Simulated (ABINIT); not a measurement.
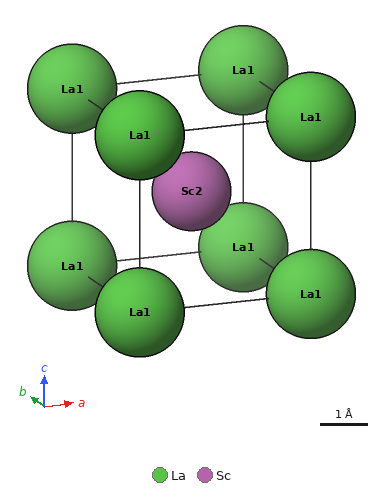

Figure 1. The structure as given in the input (spheres-only view of the cell of the calculation, seen slightly off an axis; atoms are numbered from 1 in the order of the input). An atom can appear more than once, as a periodic image.

**Positron calculation, with input and output: LaSc (part 1 of 2)**

- system: LaSc (Pm-3m, 2 atoms in the cell)
- method: Kohn-Sham DFT of a periodic cell, PBEsol, JTH PAW PBE v2.0, no spin polarisation (ABINIT 10.8.3)

The structure was built on a prototype by a generator; it need not be a known phase.

## The input
```
# Datasets
ndtset 2

# Pseudopotentials
pp_dirpath "./"
pseudos "La.GGA_PBE-JTH.xml, Sc.GGA_PBE-JTH.xml"

# Structure
acell 3*1.0 Angstrom
rprim
     3.9480400000     0.0000000000     0.0000000000
     0.0000000000     3.9480400000     0.0000000000
     0.0000000000     0.0000000000     3.9480400000
ntypat 2
znucl 57 21
natom 2
typat 1 2
xred
            0.0            0.0            0.0
            1/2            1/2            1/2

# Plane-wave basis
ecut 15.0
pawecutdg 30.0

# Exchange and correlation
ixc -116133

# SCF cycle
nstep 80

# Output
iomode 3
prteig 0
prtebands 0
prtwf 0

# Dataset 1: electrons
kptopt1 1
ngkpt1 5 5 5
nshiftk1 1
shiftk1 0.0 0.0 0.0
nband1 18
occopt1 4
tsmear1 0.00367493
tolvrs1 1.0e-10
prtden1 1

# Dataset 2: positron in the electrons' density
positron2 1
ixcpositron2 3
getden2 1
kptopt2 0
nkpt2 1
kpt2 0.0 0.0 0.0
nband2 1
occopt2 2
occ2 1.0
posocc2 1.0
toldfe2 1.0e-7
nline2 10
nnsclo2 2
optforces2 0
optstress2 0
prtden2 0
```

Hardware: 1 thread of Arm Neoverse V1, 112 GiB of memory available, shared host.

Run as:
```bash
abinit run.abi > log 2>&1
```

## What the program printed
```
.Version 10.8.3 of ABINIT
 DATASET    1 : space group Pm -3 m (#221); Bravais cP (primitive cubic)
================================================================================
 Values of the parameters that define the memory need for DATASET  1.
     intxc =       0    ionmov =       0      iscf =      17    lmnmax =      32
     lnmax =       8     mgfft =      30  mpssoang =       4    mqgrid =    3001
     natom =       2  nloc_mem =       2    nspden =       1   nspinor =       1
    nsppol =       1      nsym =      48    n1xccc =       1    ntypat =       2
    occopt =       4   xclevel =       2
       mpw =        1165          nfft =       27000          nkpt =          10
 PAW method is used; the additional fine FFT grid is defined by:
   mgfftf=        40    nfftf =     64000
================================================================================
================================================================================

 DATASET    2 : space group Pm -3 m (#221); Bravais cP (primitive cubic)
================================================================================
 Values of the parameters that define the memory need for DATASET  2.
     intxc =       0    ionmov =       0      iscf =      17    lmnmax =      32
     lnmax =       8     mgfft =      30  mpssoang =       4    mqgrid =    3001
     natom =       2  nloc_mem =       2    nspden =       1   nspinor =       1
    nsppol =       1      nsym =      48    n1xccc =       1    ntypat =       2
    occopt =       2   xclevel =       2
       mpw =         595          nfft =       27000          nkpt =           1
 PAW method is used; the additional fine FFT grid is defined by:
   mgfftf=        40    nfftf =     64000
================================================================================
================================================================================

--------------------------------------------------------------------------------
------------- Echo of variables that govern the present computation ------------
--------------------------------------------------------------------------------
 -outvars: echo values of preprocessed input variables --------
            acell      1.8897261259E+00  1.8897261259E+00  1.8897261259E+00 Bohr
              amu      1.38905500E+02  4.49559100E+01
             ecut      1.50000000E+01 Hartree
           getden1          0
           getden2          1
              ixc     -116133
      ixcpositron1          1
      ixcpositron2          3
           jdtset        1    2
           kptopt1          1
           kptopt2          0
         kptrlatt        5    0    0      0    5    0      0    0    5
          kptrlen1     3.73035717E+01
          kptrlen2     3.00000000E+01
            natom           2
            nband1         18
            nband2          1
           ndtset           2
            ngfft          30      30      30
          ngfftdg          40      40      40
             nkpt1         10
             nkpt2          1
            nline1          4
            nline2         10
           nnsclo1          0
           nnsclo2          2
            nstep          80
             nsym          48
           ntypat           2
           occopt1          4
           occopt2          2
        optforces1          2
        optforces2          0
        optstress1          1
        optstress2          0
        pawecutdg      3.00000000E+01 Hartree
         positron1          0
         positron2          1
           prtden1          1
           prtden2          0
        prtebands           0
           prteig           0
            prtwf           0
            rprim      3.9480400000E+00  0.0000000000E+00  0.0000000000E+00
                       0.0000000000E+00  3.9480400000E+00  0.0000000000E+00
                       0.0000000000E+00  0.0000000000E+00  3.9480400000E+00
           shiftk1     0.00000000E+00  0.00000000E+00  0.00000000E+00
           shiftk2     5.00000000E-01  5.00000000E-01  5.00000000E-01
          spgroup         221
           toldfe1     0.00000000E+00 Hartree
           toldfe2     1.00000000E-07 Hartree
           tolvrs1     1.00000000E-10
           tolvrs2     0.00000000E+00
           tsmear1     3.67493000E-03 Hartree
           tsmear2     1.00000000E-02 Hartree
            typat      1  2
           useylm           1
           xangst      0.0000000000E+00  0.0000000000E+00  0.0000000000E+00
                       1.9740200000E+00  1.9740200000E+00  1.9740200000E+00
            xcart      0.0000000000E+00  0.0000000000E+00  0.0000000000E+00
                       3.7303571671E+00  3.7303571671E+00  3.7303571671E+00
             xred      0.0000000000E+00  0.0000000000E+00  0.0000000000E+00
                       5.0000000000E-01  5.0000000000E-01  5.0000000000E-01
            znucl       57.00000   21.00000

================================================================================

 chkinp: Checking input parameters for consistency, jdtset=   1.

 chkinp: Checking input parameters for consistency, jdtset=   2.

================================================================================
== DATASET  1 ==================================================================

--- !DatasetInfo
iteration_state: {dtset: 1, }
dimensions: {natom: 2, nkpt: 10, mband: 18, nsppol: 1, nspinor: 1, nspden: 1, mpw: 1165, }
cutoff_energies: {ecut:  15.0, pawecutdg:  30.0, }
electrons: {nelect:   2.20000000E+01, charge:   0.00000000E+00, occopt:   4.00000000E+00, tsmear:   3.67493000E-03, }
meta: {optdriver: 0, ionmov: 0, optcell: 0, iscf: 17, paral_kgb: 0, }
...

 Real(R)+Recip(G) space primitive vectors, cartesian coordinates (Bohr,Bohr^-1):
 R(1)=  7.4607143  0.0000000  0.0000000  G(1)=  0.1340354  0.0000000  0.0000000
 R(2)=  0.0000000  7.4607143  0.0000000  G(2)=  0.0000000  0.1340354  0.0000000
 R(3)=  0.0000000  0.0000000  7.4607143  G(3)=  0.0000000  0.0000000  0.1340354
 Unit cell volume ucvol=  4.1528021E+02 bohr^3
 Angles (23,13,12)=  9.00000000E+01  9.00000000E+01  9.00000000E+01 degrees

 Coarse grid specifications (used for wave-functions):

 getcut: wavevector=  0.0000  0.0000  0.0000  ngfft=  30  30  30
         ecut(hartree)=     15.000   => boxcut(ratio)=   2.30638

 getcut : COMMENT -
  Note that boxcut > 2.2 ; recall that boxcut=Gcut(box)/Gcut(sphere) = 2
  is sufficient for exact treatment of convolution.
  Such a large boxcut is a waste : you could raise ecut
  e.g. ecut=   19.947636 Hartrees makes boxcut=2

 Fine grid specifications (used for densities):

 getcut: wavevector=  0.0000  0.0000  0.0000  ngfft=  40  40  40
         ecut(hartree)=     30.000   => boxcut(ratio)=   2.17447

--- Pseudopotential description ------------------------------------------------
- pspini: atom type   1  psp file is ./La.GGA_PBE-JTH.xml
 Pseudopotential format is: paw10
 basis_size (lnmax)=  8 (lmn_size= 32), orbitals=   0   0   1   1   2   2   3   3
 Spheres core radius: rc_sph= 2.51647158
 Shapefunction is SIN type: shapef(r)=[sin(pi*r/rshp)/(pi*r/rshp)]**2
 Radius for shape functions =  1.95079210
 Compensation charge density is not taken into account in XC energy/potential

- pspini: atom type   2  psp file is ./Sc.GGA_PBE-JTH.xml
 Pseudopotential format is: paw10
 basis_size (lnmax)=  6 (lmn_size= 18), orbitals=   0   0   1   1   2   2
 Spheres core radius: rc_sph= 2.41050872
 Shapefunction is BESSEL type: shapef(r,l)=aa(1,l)*jl(q(1,l)*r)+aa(2,l)*jl(q(2,l)*r)
 Radius for shape functions =  2.10063212
 Compensation charge density is not taken into account in XC energy/potential

   1.74317809E+03                                ecore*ucvol(ha*bohr**3)
--------------------------------------------------------------------------------

================================================================================

--- !BeginCycle
iteration_state: {dtset: 1, }
solver: {iscf: 17, nstep: 80, nline: 4, wfoptalg: 10, }
tolerances: {tolvrs: 1.00E-10, }
...

     iter   Etot(hartree)      deltaE(h)  residm     nres2
 ETOT  1  -78.650506759072    -7.865E+01 7.388E-01 2.890E+00
 ETOT  2  -78.988651458100    -3.381E-01 3.207E-02 7.032E-01
 ETOT  3  -78.989766961828    -1.116E-03 1.225E-02 2.544E-01
 ETOT  4  -78.989706230215     6.073E-05 3.238E-03 1.194E-02
 ETOT  5  -78.989699607827     6.622E-06 2.856E-03 1.499E-03
 ETOT  6  -78.989701623158    -2.015E-06 1.025E-03 2.882E-04
 ETOT  7  -78.989701904399    -2.812E-07 1.753E-03 9.460E-06
 ETOT  8  -78.989701881311     2.309E-08 4.616E-04 1.524E-06
 ETOT  9  -78.989701883834    -2.522E-09 8.148E-04 1.298E-07
 ETOT 10  -78.989701883682     1.516E-10 3.113E-04 4.031E-09
 ETOT 11  -78.989701883803    -1.208E-10 5.774E-04 1.613E-09
 ETOT 12  -78.989701883786     1.660E-11 2.811E-04 1.897E-10
 ETOT 13  -78.989701883797    -1.053E-11 6.987E-04 9.499E-12

 At SCF step   13       nres2   =  9.50E-12 < tolvrs=  1.00E-10 =>converged.

 Cartesian components of stress tensor (hartree/bohr^3)
  sigma(1 1)=  7.32897640E-05  sigma(3 2)=  0.00000000E+00
  sigma(2 2)=  7.32897640E-05  sigma(3 1)=  0.00000000E+00
  sigma(3 3)=  7.32897640E-05  sigma(2 1)=  0.00000000E+00

--- !ResultsGS
iteration_state: {dtset: 1, }
comment   : Summary of ground state results
lattice_vectors:
- [  7.4607143,   0.0000000,   0.0000000, ]
- [  0.0000000,   7.4607143,   0.0000000, ]
- [  0.0000000,   0.0000000,   7.4607143, ]
lattice_lengths: [   7.46071,    7.46071,    7.46071, ]
lattice_angles: [ 90.000,  90.000,  90.000, ] # degrees, (23, 13, 12)
lattice_volume:   4.1528021E+02
convergence: {deltae: -1.053E-11, res2:  9.499E-12, residm:  6.987E-04, diffor: null, }
etotal    :  -7.89897019E+01
entropy   :   0.00000000E+00
fermie    :   1.84504318E-01
cartesian_stress_tensor: # hartree/bohr^3
- [  7.32897640E-05,   0.00000000E+00,   0.00000000E+00, ]
- [  0.00000000E+00,   7.32897640E-05,   0.00000000E+00, ]
- [  0.00000000E+00,   0.00000000E+00,   7.32897640E-05, ]
pressure_GPa:  -2.1563E+00
xred      :
- [  0.0000E+00,   0.0000E+00,   0.0000E+00, La]
- [  5.0000E-01,   5.0000E-01,   5.0000E-01, Sc]
cartesian_forces: # hartree/bohr
- [ -0.00000000E+00,  -0.00000000E+00,  -0.00000000E+00, ]
- [ -0.00000000E+00,  -0.00000000E+00,  -0.00000000E+00, ]
force_length_stats: {min:   0.00000000E+00, max:   0.00000000E+00, mean:   0.00000000E+00, }
...

 Integrated electronic density in atomic spheres:
 ------------------------------------------------
 Atom  Sphere_radius  Integrated_density
    1        2.51647          7.97578342
    2        2.41051          9.06541699

================================================================================

 ----iterations are completed or convergence reached----

 Mean square residual over all n,k,spin=   95.555E-07; max=  69.871E-05
 reduced coordinates (array xred) for    2 atoms
       0.000000000000      0.000000000000      0.000000000000
       0.500000000000      0.500000000000      0.500000000000
 rms dE/dt=  0.0000E+00; max dE/dt=  0.0000E+00; dE/dt below (all hartree)
    1       0.000000000000      0.000000000000      0.000000000000
    2       0.000000000000      0.000000000000      0.000000000000

 cartesian coordinates (angstrom) at end:
    1      0.00000000000000     0.00000000000000     0.00000000000000
    2      1.97402000000000     1.97402000000000     1.97402000000000

 cartesian forces (hartree/bohr) at end:
    1     -0.00000000000000    -0.00000000000000    -0.00000000000000
    2     -0.00000000000000    -0.00000000000000    -0.00000000000000
 frms,max,avg= 0.0000000E+00 0.0000000E+00   0.000E+00  0.000E+00  0.000E+00 h/b
```

Timing: the ABINIT run behind this (2 atoms in its input) took 14 s (wall time) on one thread of Arm Neoverse V1. The machine was shared with other jobs, which can slow a run.
